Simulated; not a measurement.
A series of calculations on SiH$_{2}$ClF$_{3}$

### Relaxation

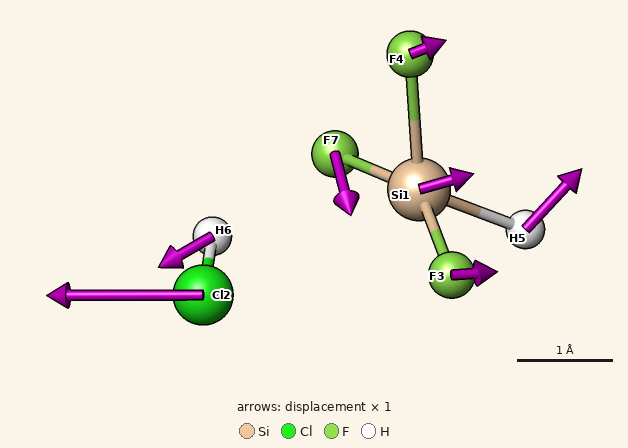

A relaxation of SiH2ClF3 (started from a transition state, displaced along its imaginary mode). The starting structure is drawn; purple arrows show the displacements, at their true length. The two geometries are superimposed by the best rigid fit.

A ball-and-stick model, seen from a free direction.

Theory: RKS PBE0-D4/def2-TZVP. Settings: force threshold 0.005 eV/Å; at most 200 steps.

### Which element moves most?

Chlorine: up to 1.71 Å, against 0.89 Å for hydrogen.

### What did the optimiser do to the structure, and how much energy did it gain?

The atom that moves furthest after the best rigid fit is Cl2 (1.71 Å). By element the largest moves are Cl 1.71 Å, H 0.89 Å, F 0.86 Å, Si 0.61 Å. Near-neighbour distances that change, for instance: Si1–Cl2 2.556 → 4.698 Å, Cl2–H6 1.167 → 1.281 Å, Si1–F3 1.628 → 1.570 Å, Si1–F7 1.610 → 1.582 Å. Among the angles between lasting bonds that change: F3–Si1–F7 152.9° → 107.7°, H5–Si1–F7 92.0° → 110.1°, F3–Si1–H5 97.7° → 111.2°. Over 30 accepted moves (33 points after the start) the energy falls by 166.9 kJ/mol. The largest force component goes from 4.6 to 0.0014 eV/Å. The line search rejected the trial steps at points 14, 16, 17 of the run, counted from 0.

### Relaxation

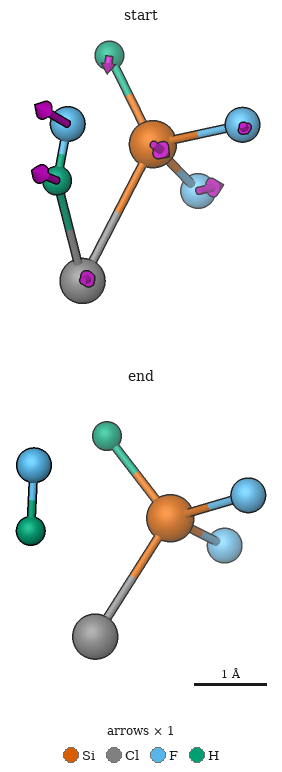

The structure of SiH$_{2}$ClF$_{3}$ (started from a transition state, displaced along its imaginary mode) before (top) and after (bottom) a relaxation, at one scale. The purple arrows give the displacements, at their true length.

The picture is a ball-and-stick view, seen from a free direction.

These are results of RKS PBE0-D4/def2-TZVP, not measurements.

Input
```yaml
crystal:
  periodic: [false, false, false]
  atoms:
    - {symbol: Si, position_ang: [-0.407412, -0.247896, -0.239600]}
    - {symbol: Cl, position_ang: [1.780315, -0.117967, -0.482267]}
    - {symbol: F, position_ang: [-0.514219, -1.244076, -1.459541]}
    - {symbol: F, position_ang: [-1.107489, 1.072860, -0.759982]}
    - {symbol: H, position_ang: [-1.189277, -0.974611, 0.793413]}
    - {symbol: H, position_ang: [1.072055, 0.703566, 0.889607]}
    - {symbol: F, position_ang: [0.366026, 0.808124, 1.258470]}
basis:
  gaussian: {orbitals: def2-TZVP}
hamiltonian: {xc: pbe0, dispersion: d4}
relax: {f_tol: 0.005, max_steps: 200}
```

Command:
```bash
dft run in.yaml --threads 4 --pin off --events-out ev --progress --plain --max-ram 9574MiB
```

### What changed between the two?

The largest move after the best rigid fit is that of F7, 0.81 Å. By element the largest moves are F 0.81 Å, H 0.65 Å, Si 0.45 Å, Cl 0.33 Å. Some distances before and after: Si1–F7 1.989 → 3.227 Å, Si1–H6 2.090 → 3.067 Å, Cl2–F7 2.427 → 3.171 Å, Cl2–H6 1.749 → 2.472 Å. Bond angles that change, for instance: Cl2–Si1–H5 128.9° → 111.6°, Cl2–Si1–F3 91.1° → 107.3°, F3–Si1–H5 101.1° → 110.2°. After 14 accepted moves (15 points after the start) the energy has fallen by 42.8 kcal/mol. Largest force component: 12 eV/Å at the start, 0.0046 eV/Å at the end. The line search rejected the trial step at point 9 of the run, counted from 0. The forces were under the threshold at step 11 (counted from 0), but the run went on from there. Cost: 39 s on 4 threads of Arm Neoverse V1 (shared host).

### Reaction

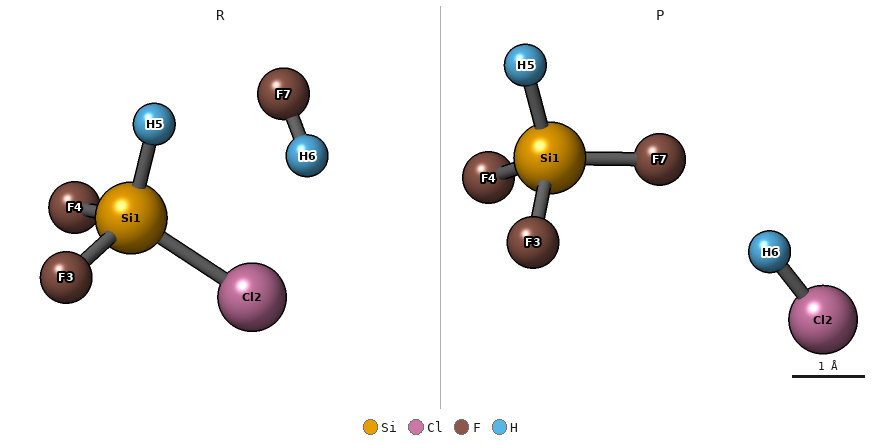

Reactant (R) and product (P) of one elementary step of SiH2ClF3. A ball-and-stick model, seen at a tilt.

Stationary points at PBE0-D4/def2-TZVP, single-point energies with CCSD(T)/CBS, PBE0-D4, r2SCAN-D4 (def2-TZVPP where no basis is named). The energies are electronic, without zero-point or thermal terms, and both ends are the minima reached downhill from the saddle, with any fragments still in contact. CCSD(T)/CBS stands for a frozen-core estimate: MP2 correlation extrapolated from def2-TZVPP and def2-QZVPP, CCSD(T) minus MP2 from the smaller set.

R:
```xyz
7

Si   -0.4716   -0.4676   -0.6192
Cl    1.5604   -0.3082   -0.6539
F    -0.8845   -1.4460   -1.7843
F    -1.0831    0.9459   -0.9401
H    -0.9502   -0.9797    0.6627
H     1.2777    1.0495    1.3923
F     0.5513    1.2061    1.9426
```

P:
```xyz
7

Si   -1.1573   -0.3051   -0.0757
Cl    3.3845    0.8899    0.0355
F    -0.8240   -1.3760   -1.1746
F    -1.6091    1.0216   -0.7840
H    -2.1855   -0.7909    0.8401
H     2.2152    0.5582    0.4413
F     0.1762    0.0023    0.7174
```

What is the transition state like, and how high is the barrier?

Counted by bonded pieces, R holds HF + SiHClF₂ and P holds HCl + SiHF₃. From R over the saddle to P, bonds form: Si1–F7 (3.23 → 1.80 → 1.58 Å), Cl2–H6 (2.47 → 1.46 → 1.28 Å). Bonds break: Si1–Cl2 (2.04 → 2.38 → 4.70 Å), H6–F7 (0.92 → 1.24 → 2.13 Å). The saddle has one imaginary mode, 649i cm⁻¹. With CCSD(T)/CBS the barrier is 30.0 kcal/mol from R and 42.3 kcal/mol from P, and P lies 12.3 kcal/mol below R.

```tsv
level	barrier from R (kcal/mol)	barrier from P (kcal/mol)	P less R (kcal/mol)
CCSD(T)/CBS	30.0	42.3	−12.3
PBE0-D4	26.4	36.8	−10.3
r2SCAN-D4	23.9	35.6	−11.7
```

Against CCSD(T)/CBS, PBE0-D4 comes closest on the barrier from R (−3.5 kcal/mol) and r2SCAN-D4 misses most (−6.1 kcal/mol).

Saddle geometry:

```xyz
7

Si   -0.4892   -0.1970   -0.1478
Cl    1.8690   -0.0528   -0.4355
F    -0.4583   -1.2025   -1.3888
F    -1.1506    1.0855   -0.7867
H    -1.2637   -1.0027    0.7994
H     1.3124    0.6248    0.7283
F     0.1804    0.7447    1.2313
```

The saddle point in the same view, with dashed sticks for the bonds that form or break:

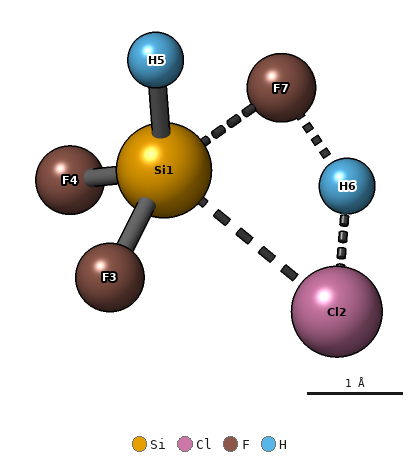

Limits of the set-up: the start holds two separate molecules, 2.5 Å apart at their closest, whose relative position is a soft coordinate.
